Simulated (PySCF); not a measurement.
```xyz
15
charge 0, multiplicity 1
C     1.1850   -0.5978   -0.6993
C     1.1747    0.7220   -0.5912
C     0.0019    1.0904    0.3060
C    -1.2450    0.6933   -0.4709
C    -1.2341   -0.6264   -0.5795
C     0.0193   -1.1248    0.1252
C     0.0643   -0.1031    1.2762
H     1.8394   -1.2254   -1.2740
H     1.8179    1.4453   -1.0550
H     0.0106    2.0927    0.7241
H    -1.9482    1.4003   -0.8681
H    -1.9265   -1.2699   -1.0879
H     0.0443   -2.1815    0.3751
H     0.9874   -0.1431    1.8544
H    -0.7955   -0.1639    1.9431
```

What structure does this define?

The molecule is C₇H₈. SMILES: `C1=C[C@H]2C=C[C@@H]1C2`. Independent rings (smallest set): 2 of 5 members. Among its groups: alkene. This geometry has C2v symmetry. Coordination, clear cases only: 4 C trigonal planar; 2 C tetrahedral.

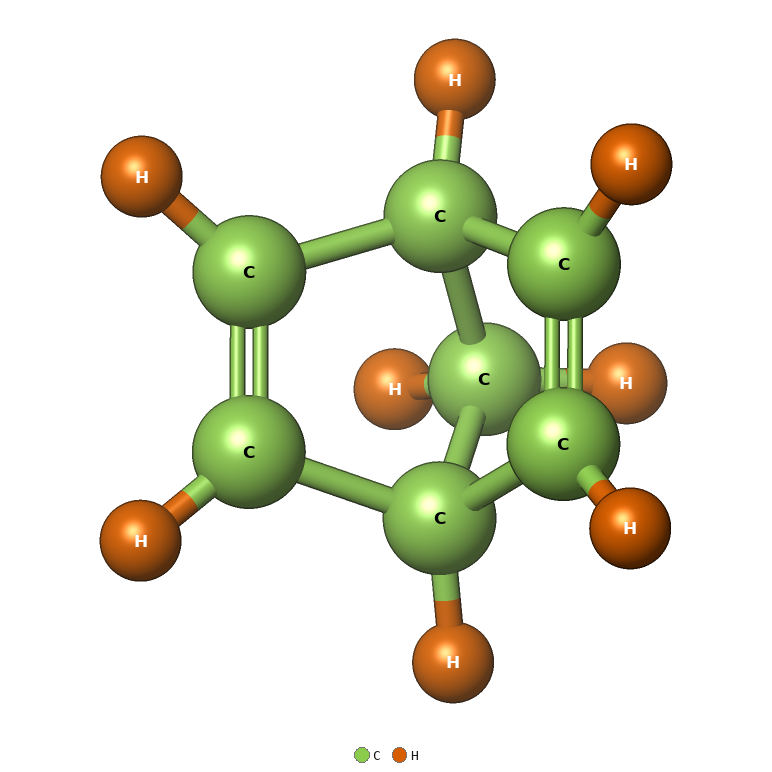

Simulated data, not a measurement (program: PySCF).

Run time: the TDDFT B3LYP/def2-SVPD run behind this (15 atoms in its input) took 30 s (wall time) on one thread (processor not recorded).
